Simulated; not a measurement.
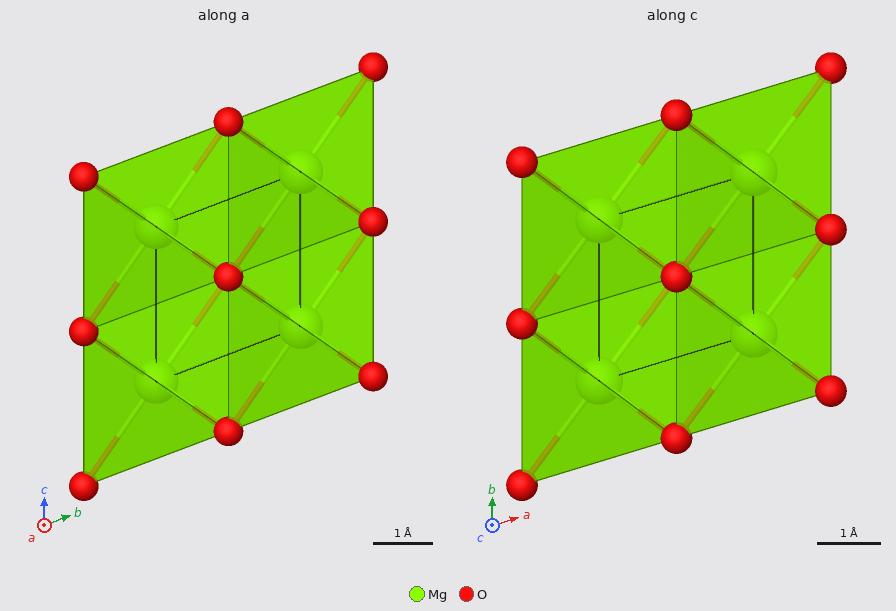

Shown here is a polyhedral view of the crystal, taken along the a axis and along the c axis. Lines trace the edges of the simulation cell. A few atoms beyond the faces are included.

The program read this input:
```yaml
crystal:
  lattice:
    - [0.0, 2.1652324379, 2.0667334819]
    - [2.1652324379, 0.0, 2.0667334819]
    - [2.1652324379, 2.1652324379, 0.0]
  atoms:
    - { symbol: Mg, position: [0.0, 0.0, 0.0] }
    - { symbol: O, position: [0.5, 0.5, 0.5] }
kpoints:
  mp_grid: { grid: [8, 8, 8] }
hamiltonian:
  xc: r2scan
scf:
  occupations: { method: fixed }
dielectric: {}
```
Run as:
```sh
dft run input.yaml --threads 2 --pin off --max-ram 20275MiB --backend cpu --events-out ev --progress --plain --runs-dir out
```

The calculation used DFT, r2SCAN, plane waves, PAW, with a 500 eV plane-wave basis, k-grid 8×8×8, no spin polarisation.

Is the electronic structure metallic or gapped?

An insulator at this level, with a gap of 5.22 eV, direct.

What value of the electronic dielectric constant results?

ε∞ averages 3.0.

Provenance: a structure type filled with these elements by a generator (whether the compound takes this form wasn't checked). The cell was then strained or its atoms displaced on purpose. It was run through an electronic-structure code as a DFT input.

Run time: the run behind this (2 atoms in its input) needed 29 s of wall time on 2 threads of AMD EPYC 7R13 (Zen 3), with a peak memory of 0.89 GiB. The host was shared, and the program was a development build.
